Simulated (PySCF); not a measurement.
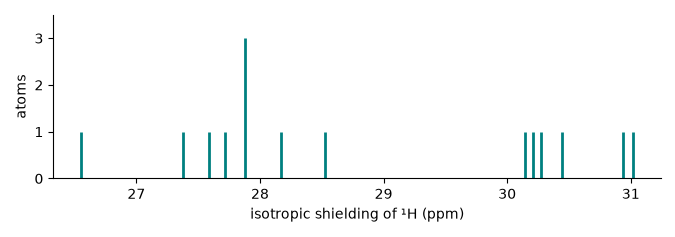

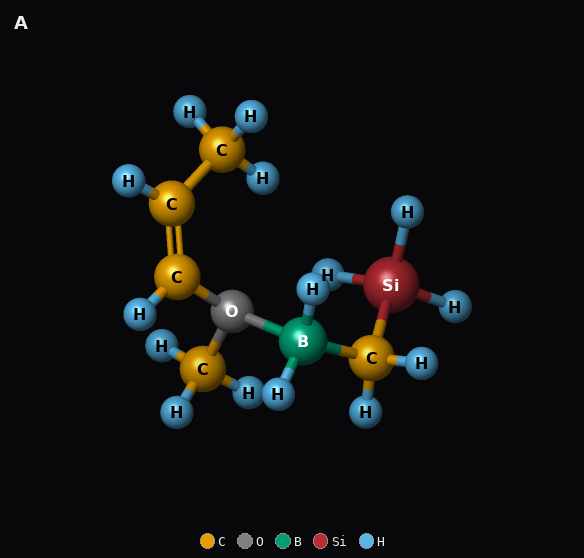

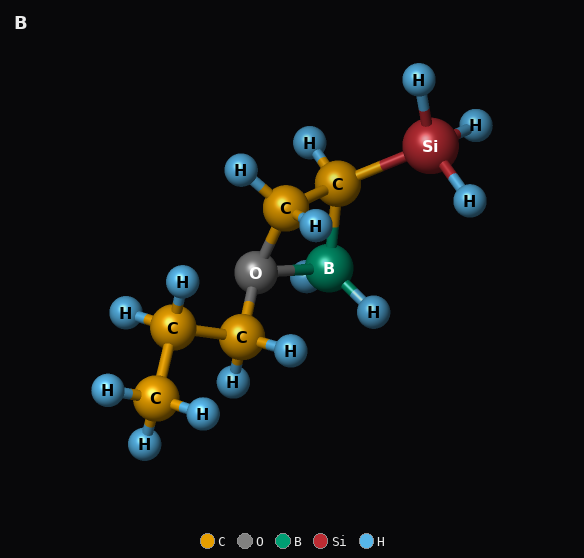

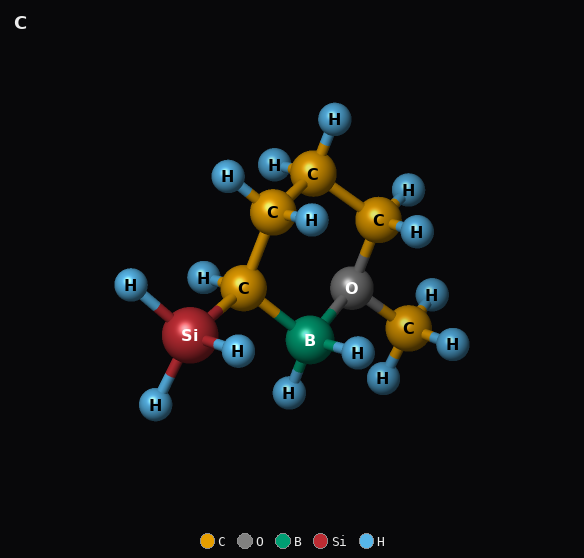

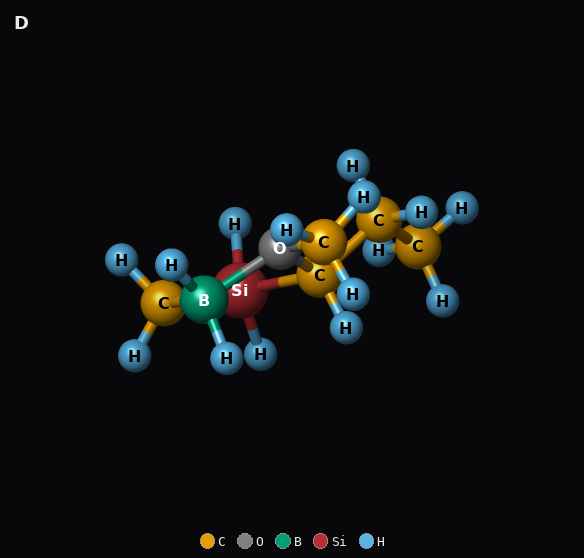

The sticks are computed shieldings of one of the molecules, for one fixed geometry (GFN2-xTB) with near-equal lines merged to their mean. Low shielding means a high chemical shift. Method: GIAO PBE0/pcSseg-1 NMR shielding, non-relativistic, gas phase (PySCF 2.14.0).

Which molecule gives this pattern?

Answer. B, `CCC[O+]1[BH2-][C@H]([SiH3])C1`. Its 15 H atoms give lines at 26.55, 27.38, 27.59, 27.71, 27.88 (3 atoms), 28.17, 28.53, 30.14, 30.21, 30.27, 30.44, 30.94, 31.02 ppm.

The geometry is semi-empirical. Around B, Si such bond lengths and angles can be off by a tenth of an ångström or more and by several degrees, and values that hang on the shape move with them.

Timing: 4 timed runs behind this (PBE0/pcSseg-1 NMR shielding; inputs of 23 atoms) needed 82 to 85 s of wall time each, on one thread of Arm Neoverse N1. The hosts were shared with other jobs.
